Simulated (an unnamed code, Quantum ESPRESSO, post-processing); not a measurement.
# 1T-CaCl2, 1 layer in an electric field, part 5 of 5

Aim: how 1T-CaCl2, 1 layer screens a field along its normal, and what the field does to its bands.

Quantum ESPRESSO 7.5; plane-wave DFT, PBE, SG15 norm-conserving pseudopotentials; geometry and cross-check by the unnamed code with PAW datasets.

So far. Step 13 (Bands along a path: field -0.2 V/Å): Along this path the valence top lies between K and Γ and the conduction bottom at M. Step 14 (Valence density): The density integrates to 24.000 electrons, as the 24 of the input ask.

## (17) Polarisability from the dipole between 0 and 0.1 V/A

This step gave:

- change of slope in the vacuum: 0.10000 eV/Å
- polarisability a cell: 4.194 Å³
- sheet polarisability 4πα/A: 3.572 Å

Change of the potential energy, second field less first against z:

```csv
z (Å),"change of the potential energy, second field less first (eV)"
0,-0.416
2,-0.633
4,-0.433
6,-0.234
8,-0.0639
10,-0.00437
12,0.0538
14,0.210
16,0.409
18,0.609
20,0.0680
```

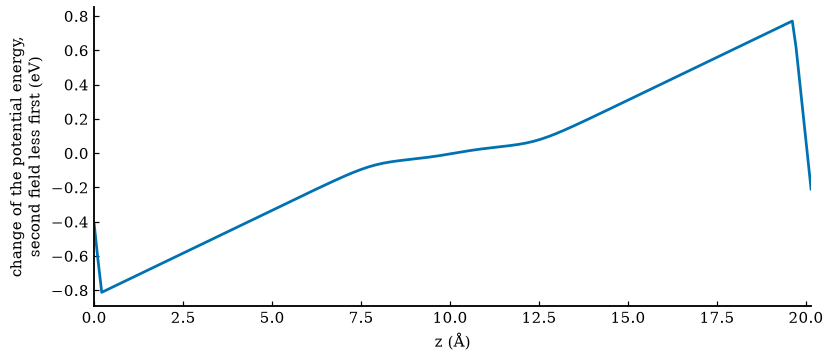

Change of the potential energy, second field less first against z.

## (18) Dipole against field

Dipole along the normal, dipole moment against applied field:

```csv
applied field (V/Å),"dipole along the normal, dipole moment (e·Å)"
-0.200,-0.0582
0.000,0
0.100,0.0291
0.200,0.0582
```

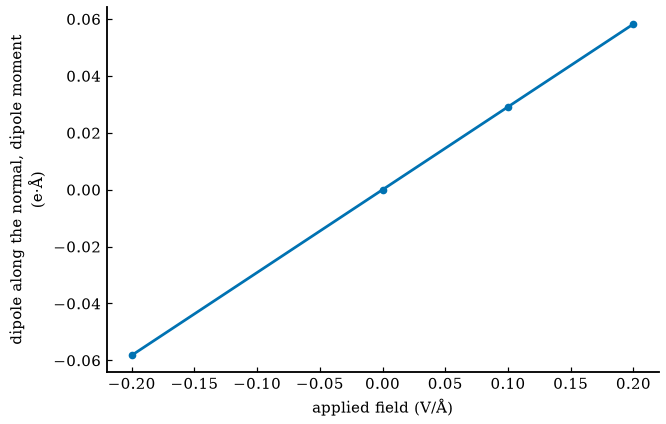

Dipole along the normal, dipole moment, plotted against applied field.

## (19) Cross-check with the unnamed code: field 0.1 V/Å

As a check, the same structure is run in the unnamed code.

Level of this step: plane-wave DFT, PBE, unnamed-code PAW (unnamed code).

Input file input.yaml:

```yaml
crystal:
  lattice:
    - [4.127471396, 0.0, 0.0]
    - [-2.063735698, 3.5744950823, 0.0]
    - [0.0, 0.0, 20.2473141615]
  atoms:
    - { symbol: Cl, position: [0.6666666667, 0.3333333333, 0.4307607304] }
    - { symbol: Ca, position: [0.0, 0.0, 0.5000000257] }
    - { symbol: Cl, position: [0.3333333333, 0.6666666667, 0.5692392439] }
kpoints:
  mp_grid: { grid: [12, 12, 1] }
hamiltonian:
  xc: pbe
scf:
  occupations: { method: fermi_dirac, width: 0.054 }
  convergence: { dr2_threshold: 1.0e-09 }
efield:
  axis: 3
  dipole_correction: true
  ramp_position: 0.97
  ramp_width: 0.04
  amplitude: 0.1
output:
  write_potential: true
  write_density: true
  volumetric_format: npy
```

Run with:

```sh
> dft run input.yaml --threads 4 --pin off --max-ram 8192MiB --backend cpu --events-out ev --progress --plain --runs-dir out
```

Numbers of over 12 decimals in the logs are rounded to 6 here.

What it wrote:

```text
[...]
Crystal: 3 atoms, lattice volume = 298.721 Å³
Basis set: ecut = 420 eV, 5767 PW (Γ)
Bands: 16, of which v1, the nominal top of the filled ones, is band 12 counted from 1 (11 counted from 0)
Symmetry: 6 space group operations
k-points: 19 of 144 (time reversal used)
[...]
SCF iter   1: F=—  HF=-3983.324590 eV  |F-HF|=—  |Δ(HF+E_count)|=         —  Δρ=1.45e-2  dr2=1.16e0  ethr=3.10e-3  p=0.037 e·Å  D=2.24e-2 V/Å  ΔV_dip=-0.45 eV  dr2_dipole=1.62e-4  V_vac-E_F(+/−)=7.20/5.83 eV  ⟨swp⟩=12.5  Hψ=2822  notcnv=0
[...]
SCF iter  10: F=-3983.067077 eV  HF=-3983.067077 eV  |F-HF|=1.86e-11  |Δ(HF+E_count)|=  3.84e-10  Δρ=1.82e-7  dr2=8.63e-11  ethr=4.17e-12  p=0.029 e·Å  D=1.77e-2 V/Å  ΔV_dip=-0.36 eV  dr2_dipole=3.48e-13  V_vac-E_F(+/−)=5.93/4.46 eV  ⟨swp⟩=4.6  Hψ=898  notcnv=0
SCF 1 converged in 10 iterations: F = -3983.067077 eV  dr2 = 8.63e-11
[...]
WARN: The output density's exchange-correlation potential varies sharply where the density is thin. Do not read a vacuum level from v_tot or v_xc, or from such a field of the output density. On a cell that repeats whose density bears no net charge and no dipole along the vacuum's axis use v_es (v_loc + v_h of the components); under efield.dipole_correction with no amplitude use v_es + v_field, which holds any externa [...]
SCF converged after 10 iterations
Free energy (F): -3983.067077 eV
[...]
Internal energy: -3983.067077 eV  (E = F + TS)
E sigma→0 (E₀):  -3983.067077 eV
Fermi energy:    -2.504843 eV
Dipole field:    D = 0.017651 V/Å  (p = 0.029139 e·Å, saw-weighted, corrected)
Work function:   not extracted (applied field tilts the vacuum); planar V_es + V_field profile in the machine report
[...]
--- Band table (eV; the first three rows and the last of 19) ---
  k-point 0: bands = [... 8 lower, -6.3559, -5.5735, -5.5735, -5.5561, 0.6265, 0.9929, 0.9929, 1.6324]
  k-point 1: bands = [... 8 lower, -6.3482, -5.6769, -5.6037, -5.5133, 0.7683, 0.9533, 1.0650, 1.6367]
  k-point 2: bands = [... 8 lower, -6.3260, -5.9152, -5.6853, -5.4528, 0.7522, 1.2425, 1.2622, 1.6395]
  k-point 18: bands = [... 8 lower, -6.7396, -6.0737, -5.9008, -5.8453, 1.2122, 1.4447, 1.4497, 2.5870]
```

Run time: 3 s. Hardware: 4 threads of Arm Neoverse V2, shared host; peak memory 0.49 GiB; 11 s of CPU time.

This step gave:

* free energy: -3983.0671 eV
* Fermi energy: -2.505 eV
* gap by band count: 5.798 eV
* dipole along the normal: 0.02914 e·Å

At 0.1 V/Å the unnamed code's dipole is 0.0291 e Å against 0.0291 from pw.x.

## (20) Cross-check with the unnamed code: field -0.1 V/Å

input.yaml, as its differences from the input of step 19:

```diff
@@ -21,3 +21,3 @@
   ramp_width: 0.04
-  amplitude: 0.1
+  amplitude: -0.1
 output:
```

What it wrote:

```text
[...]
Crystal: 3 atoms, lattice volume = 298.721 Å³
Basis set: ecut = 420 eV, 5767 PW (Γ)
Bands: 16, of which v1, the nominal top of the filled ones, is band 12 counted from 1 (11 counted from 0)
Symmetry: 6 space group operations
k-points: 19 of 144 (time reversal used)
[...]
--- Band table (eV; the first three rows and the last of 19) ---
  k-point 0: bands = [... 8 lower, -6.3893, -5.6069, -5.6069, -5.5894, 0.5931, 0.9596, 0.9596, 1.5995]
  k-point 1: bands = [... 8 lower, -6.3815, -5.7102, -5.6371, -5.5467, 0.7349, 0.9200, 1.0317, 1.6036]
  k-point 2: bands = [... 8 lower, -6.3593, -5.9486, -5.7186, -5.4862, 0.7188, 1.2092, 1.2289, 1.6062]
  k-point 18: bands = [... 8 lower, -6.7730, -6.1070, -5.9341, -5.8786, 1.1789, 1.4113, 1.4164, 2.5537]
[key lines of the parts left out:]
SCF converged after 10 iterations
Free energy (F): -3983.067077 eV
Fermi energy:    -2.538190 eV
Dipole field:    D = -0.017651 V/Å  (p = -0.029138 e·Å, saw-weighted, corrected)
```

It took 3 s on 4 threads; peak memory 0.49 GiB.

This step gave:

```
Fermi energy            : -2.538 eV
dipole along the normal : -0.02914 e·Å
```

## (21) Dipole against field, the unnamed code

The dipole along the normal, dipole moment by applied field:

```csv
applied field (V/Å),"dipole along the normal, dipole moment (e·Å)"
-0.1000,-0.0291
0.0000,8.0e-7
0.1000,0.0291
```

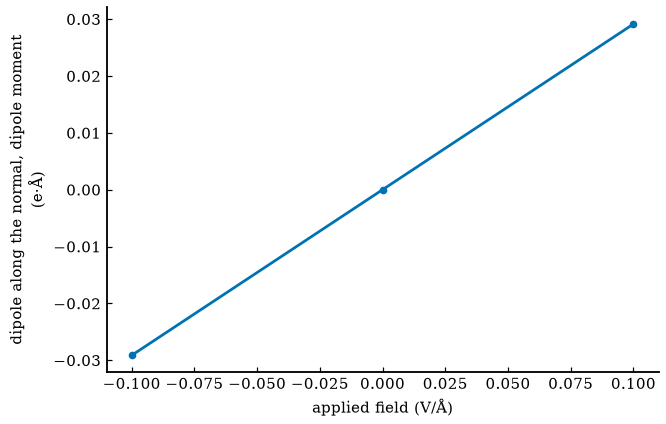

Dipole along the normal, dipole moment against applied field.

## (22) SCF with pw.x, with smearing = mv, degauss = 0.03 and diagonalization = rmm-davidson

How much does a setting matter? One run is repeated with a change.

Level of this step: plane-wave DFT, PBE, SG15 norm-conserving pseudopotentials (Quantum ESPRESSO 7.5).

Input file f1.w0.in:

```
&control
  prefix = 'f1.w0'
  outdir = './out'
  pseudo_dir = './pseudo'
  calculation = 'scf'
  tprnfor = .true.
  tefield = .true.
  dipfield = .true.
/
&system
  ibrav = 0
  nat = 3
  ntyp = 2
  ecutwfc = 60
  ecutrho = 240
  occupations = 'smearing'
  smearing = 'mv'
  degauss = 0.03
  edir = 3
  emaxpos = 0.97
  eopreg = 0.04
  eamp = 0.00194469
/
&electrons
  conv_thr = 1e-09
  mixing_beta = 0.4
  electron_maxstep = 120
  mixing_mode = 'plain'
  diagonalization = 'rmm-davidson'
/
ATOMIC_SPECIES
  Cl  35.4500  Cl_ONCV_PBE-1.2.upf
  Ca  40.0780  Ca_ONCV_PBE-1.2.upf
CELL_PARAMETERS angstrom
  4.12747139601433 0.00000000000000 -0.00000000000000
  -2.06373569800717 3.57449508234204 0.00000000000000
  -0.00000000000000 0.00000000000000 20.24731416150000
ATOMIC_POSITIONS crystal
  Cl  0.666666666667 0.333333333333 0.430760730442
  Ca  0.000000000000 0.000000000000 0.500000025663
  Cl  0.333333333333 0.666666666667 0.569239243894
K_POINTS automatic
  12 12 1 0 0 0
```

Run with:

```sh
> OMP_NUM_THREADS=1 mpirun -n 4 pw.x -nk 4 -in f1.w0.in > f1.w0.out
```

What it wrote:

```text
[banner, memory and clock lines left out]
Program PWSCF v.7.5 starts
[citation notice left out]

[...]
bravais-lattice index     =            0
     lattice parameter (alat)  =       7.7998  a.u.
     unit-cell volume          =    2015.8713 (a.u.)^3
     number of atoms/cell      =            3
     number of atomic types    =            2
     number of electrons       =        24.00
     number of Kohn-Sham states=           16
     kinetic-energy cutoff     =      60.0000  Ry
     charge density cutoff     =     240.0000  Ry
     scf convergence threshold =      1.0E-09
     mixing beta               =       0.4000
     number of iterations used =            8  plain     mixing
     Exchange-correlation= PBE
                           (   1   4   3   4   0   0   0)

[...]
PseudoPot. # 1 for Cl read from file:
     ./pseudo/Cl_ONCV_PBE-1.2.upf
     Pseudo is Norm-conserving, Zval =  7.0
     Generated using ONCVPSP code by D. R. Hamann
     Using radial grid of  602 points,  4 beta functions with:
                l(1) =   0
                l(2) =   0
                l(3) =   1
                l(4) =   1

     PseudoPot. # 2 for Ca read from file:
     ./pseudo/Ca_ONCV_PBE-1.2.upf
     Pseudo is Norm-conserving, Zval = 10.0
     Generated using ONCVPSP code by D. R. Hamann
     Using radial grid of  602 points,  6 beta functions with:
                l(1) =   0
                l(2) =   0
                l(3) =   1
                l(4) =   1
                l(5) =   2
                l(6) =   2

     atomic species   valence    mass     pseudopotential
     Cl                7.00    35.45000     Cl( 1.00)
     Ca               10.00    40.07800     Ca( 1.00)

     No symmetry found

[...]
number of k points=    74  Marzari-Vanderbilt smearing, width (Ry)=  0.0300
[...]
Dense  grid:   126663 G-vectors     FFT dimensions: (  40,  40, 192)

     Initial potential from superposition of free atoms

     starting charge      23.7867, renormalised to      24.0000

     negative rho (up, down):  3.773E-04 0.000E+00

     Adding external electric field

     Computed dipole along edir(3) :
        Dipole                0.0000 Ry au,          0.0000 Debye
        Dipole field          0.0000 Ry au,

        E field amplitude [Ha a.u.]:  1.9447E-03
        Potential amp.        0.1429 Ry
        Total length         36.7314 bohr

     Starting wfcs are random

     Self-consistent Calculation

     iteration #  1     ecut=    60.00 Ry     beta= 0.40
     Davidson diagonalization with overlap
     ethr =  1.00E-02,  avg # of iterations = 12.1

     Threshold (ethr) on eigenvalues was too large:
     Diagonalizing with lowered threshold

     Davidson diagonalization with overlap
     ethr =  1.99E-04,  avg # of iterations = 10.6

     negative rho (up, down):  1.394E-04 0.000E+00

     Adding external electric field

     Computed dipole along edir(3) :
        Dipole                0.0618 Ry au,          0.1571 Debye
        Dipole field          0.0004 Ry au,

        E field amplitude [Ha a.u.]:  1.9447E-03
        Potential amp.        0.1146 Ry
        Total length         36.7314 bohr

     total energy              =    -134.64729295 Ry
     estimated scf accuracy    <       0.05489645 Ry

     iteration #  2     ecut=    60.00 Ry     beta= 0.40
[...]
negative rho (up, down):  5.465E-05 0.000E+00

[...]
Dipole                0.0496 Ry au,          0.1261 Debye
[...]
E field amplitude [Ha a.u.]:  1.9447E-03
[...]
total energy              =    -134.65518359 Ry
     estimated scf accuracy    <       0.00710765 Ry

     iteration #  3     ecut=    60.00 Ry     beta= 0.40
     RMM-DIIS diagonalization
[...]
negative rho (up, down):  7.648E-06 0.000E+00

[...]
Dipole                0.0576 Ry au,          0.1464 Debye
[...]
E field amplitude [Ha a.u.]:  1.9447E-03
[...]
total energy              =    -134.65679939 Ry
     estimated scf accuracy    <       0.00146134 Ry

     iteration #  4     ecut=    60.00 Ry     beta= 0.40
     RMM-DIIS diagonalization
[...]
negative rho (up, down):  6.774E-08 0.000E+00

[...]
Dipole                0.0548 Ry au,          0.1392 Debye
[...]
E field amplitude [Ha a.u.]:  1.9447E-03
[...]
total energy              =    -134.65712416 Ry
     estimated scf accuracy    <       0.00009441 Ry

     iteration #  5     ecut=    60.00 Ry     beta= 0.40
[...]
c_bands:  1 eigenvalues not converged
     c_bands:  1 eigenvalues not converged
     c_bands:  1 eigenvalues not converged
     c_bands:  1 eigenvalues not converged
     c_bands:  1 eigenvalues not converged
     c_bands:  1 eigenvalues not converged
     c_bands:  2 eigenvalues not converged
     c_bands:  1 eigenvalues not converged
     c_bands:  1 eigenvalues not converged
     c_bands:  1 eigenvalues not converged
     c_bands:  1 eigenvalues not converged
     c_bands:  3 eigenvalues not converged
     c_bands:  1 eigenvalues not converged
     c_bands:  1 eigenvalues not converged
[...]
negative rho (up, down):  1.678E-08 0.000E+00

[...]
Dipole                0.0552 Ry au,          0.1404 Debye
[...]
E field amplitude [Ha a.u.]:  1.9447E-03
[...]
total energy              =    -134.65720378 Ry
     estimated scf accuracy    <       0.00001062 Ry

     iteration #  6     ecut=    60.00 Ry     beta= 0.40
     RMM-DIIS diagonalization
[...]
negative rho (up, down):  6.818E-08 0.000E+00

[...]
Dipole                0.0551 Ry au,          0.1400 Debye
[...]
E field amplitude [Ha a.u.]:  1.9447E-03
[...]
total energy              =    -134.65720624 Ry
     estimated scf accuracy    <       0.00000156 Ry

     iteration #  7     ecut=    60.00 Ry     beta= 0.40
     RMM-DIIS diagonalization
[...]
negative rho (up, down):  1.472E-08 0.000E+00

[...]
Dipole                0.0549 Ry au,          0.1396 Debye
[...]
E field amplitude [Ha a.u.]:  1.9447E-03
[...]
total energy              =    -134.65720672 Ry
     estimated scf accuracy    <       0.00000022 Ry

     iteration #  8     ecut=    60.00 Ry     beta= 0.40
     RMM-DIIS diagonalization
[...]
Dipole                0.0550 Ry au,          0.1399 Debye
[...]
E field amplitude [Ha a.u.]:  1.9447E-03
[...]
total energy              =    -134.65720680 Ry
     estimated scf accuracy    <       0.00000003 Ry

     iteration #  9     ecut=    60.00 Ry     beta= 0.40
     RMM-DIIS diagonalization
[...]
Dipole                0.0550 Ry au,          0.1398 Debye
[...]
E field amplitude [Ha a.u.]:  1.9447E-03
[...]
total energy              =    -134.65720682 Ry
     estimated scf accuracy    <          3.2E-09 Ry

     iteration # 10     ecut=    60.00 Ry     beta= 0.40
[...]
Dipole                0.0550 Ry au,          0.1398 Debye
[...]
E field amplitude [Ha a.u.]:  1.9447E-03
[...]
total energy              =    -134.65720682 Ry
     estimated scf accuracy    <          6.0E-09 Ry

     iteration # 11     ecut=    60.00 Ry     beta= 0.40
     RMM-DIIS diagonalization
[...]
Dipole                0.0550 Ry au,          0.1398 Debye
[...]
E field amplitude [Ha a.u.]:  1.9447E-03
[...]
End of self-consistent calculation

          k = 0.0000 0.0000 0.0000 ( 15935 PWs)   bands (ev):

   -43.5869 -24.6519 -24.5569 -24.5569 -18.0981 -17.6611  -6.9507  -6.3669
    -6.3669  -5.5849  -5.5849  -5.5645   0.6240   0.9992   0.9992   1.6301

          k = 0.0000 0.0962 0.0000 ( 15883 PWs)   bands (ev):

   -43.5866 -24.6493 -24.5655 -24.5583 -18.0757 -17.6666  -6.9269  -6.4330
    -6.3592  -5.6880  -5.6151  -5.5222   0.7664   0.9598   1.0699   1.6341

[...]
the Fermi energy is    -3.4733 ev

!    total energy              =    -134.65720682 Ry
     estimated scf accuracy    <          5.0E-10 Ry
     smearing contrib. (-TS)   =       0.00000000 Ry
     internal energy E=F+TS    =    -134.65720682 Ry

     The total energy is F=E-TS. E is the sum of the following terms:
     one-electron contribution =    -600.34557201 Ry
     hartree contribution      =     300.41458798 Ry
     xc contribution           =     -21.97952762 Ry
     ewald contribution        =     187.25349989 Ry
     electric field correction =      -0.00019507 Ry

     convergence has been achieved in  11 iterations

     Forces acting on atoms (cartesian axes, Ry/au):

     atom    1 type  1   force =     0.00000009    0.00000015   -0.00134206
     atom    2 type  2   force =    -0.00000007    0.00000012    0.00250956
     atom    3 type  1   force =    -0.00000001   -0.00000027   -0.00116750

     Total force =     0.003076     Total SCF correction =     0.000043

[...]
```

Beside the run it was changed from:

```csv
quantity,this run,unchanged run,difference
dipole along the normal (e·Å),0.02911,0.02913,-2.1e-5
free energy (eV),-1832.105,-1832.105,0
SCF iterations,11,8,
```

The free energy moves by +0 meV an atom.

This run starts from superposed atoms, the unchanged one from a saved density, so their iteration counts don't compare.

The physical values in this table move by up to 0.071 %.

## (23) The arithmetic

α = Δp/E = (0.02913 − (0.00000)) e Å / 0.1 V/Å = 0.2913 e Å²/V; times e/(4πε₀) = 14.40 V Å this is 4.194 Å³. With A = 14.754 Å², 4πα/A = 3.572 Å.

## (24) Outcome

```
polarisability along the normal, a cell    : 4.19 Å³
sheet polarisability 4πα/A                 : 3.57 Å
dipole without a field                     : 0 e·Å
Kohn-Sham ionisation potential, upper face : 8.17 eV
gap along the path at 0 V/Å                : 5.82 eV
gap along the path at 0.2 V/Å              : 5.82 eV
gap along the path at -0.2 V/Å             : 5.82 eV
```

The sheet answers a field with a polarisability of 4.19 Å³ a cell, or 4πα/A = 3.57 Å (PBE, SG15 norm-conserving). In pw.x the dipole follows the field linearly over the range tried. A perfect conductor 3.57 Å thick would screen alike; the outer atoms lie 2.80 Å apart. At 0.1 V/Å the sheet takes 0.357 eV off the potential drop. At 0.2 V/Å the gap along the path is unchanged within 0.01 eV. Quantum ESPRESSO and the unnamed code give 4.194 and 4.196 Å³ for the polarisability (pw.x from 0 and 0.1 V/Å, the unnamed code from ±0.1 V/Å), which agree. The ions stay at their zero-field places, so this is the electrons' response alone. Semilocal gaps are too small, and in strong fields empty levels can belong to the vacuum.

[Logs are printed without paths, hosts, clocks, repeated set-up lines and the standing remarks that a program may print on its own settings, such as how far it seeks lower states.]

[Hosts, paths, dates, database ids (printed as entryN), source tags and the programs' standing remarks are cut or masked in the printed files.]

[Maps of the electrostatic potential energy from the unnamed code leave out the sawtooth potential of an applied field or a dipole correction, so their vacuum need not be flat; planar profiles and work functions include it.]
